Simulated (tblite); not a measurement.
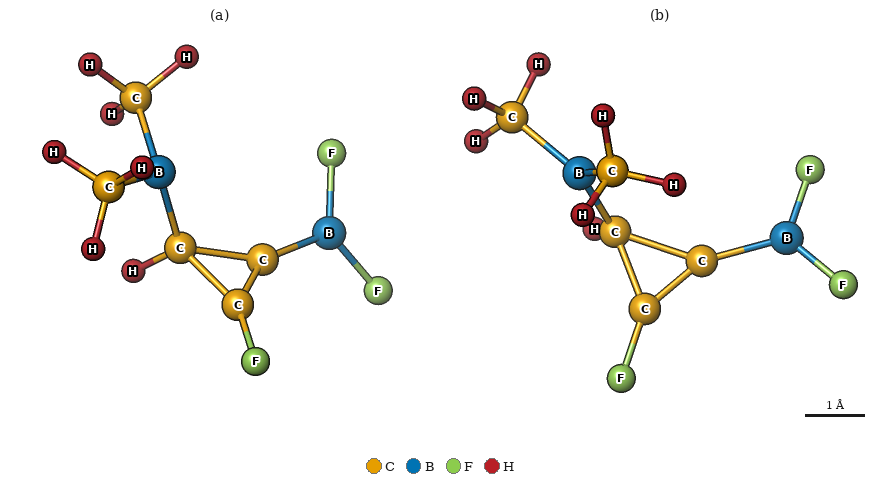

The structure of C$_{5}$H$_{7}$B$_{2}$F$_{3}$ before (left) and after (right) a relaxation, at one scale.

The picture is a ball-and-stick view, seen from a free direction.

Level of theory: tblite 0.8.0, GFN2-xTB geometry optimisation, gas phase. 

**Summarise the run.**

The atom that moves furthest after the best rigid fit is an H atom (3.04 Å). By element the largest moves are H 3.04 Å, F 2.08 Å, C 1.15 Å, B 1.02 Å. Some distances before and after: B–F 1.460 → 1.322 Å, B–F 1.439 → 1.320 Å, C–C 1.482 → 1.582 Å, B–C 1.578 → 1.511 Å. Bond angles that change, for instance: C–C–F 151.1° → 141.8°, B–C–H 106.1° → 113.4°, C–C–C 61.9° → 68.9°. Groups turn about B–C by about 45°. Over 218 geometry steps the energy falls by 1.663 eV. The run took 2.6 s on 1 thread of Arm Neoverse N1 (shared host).
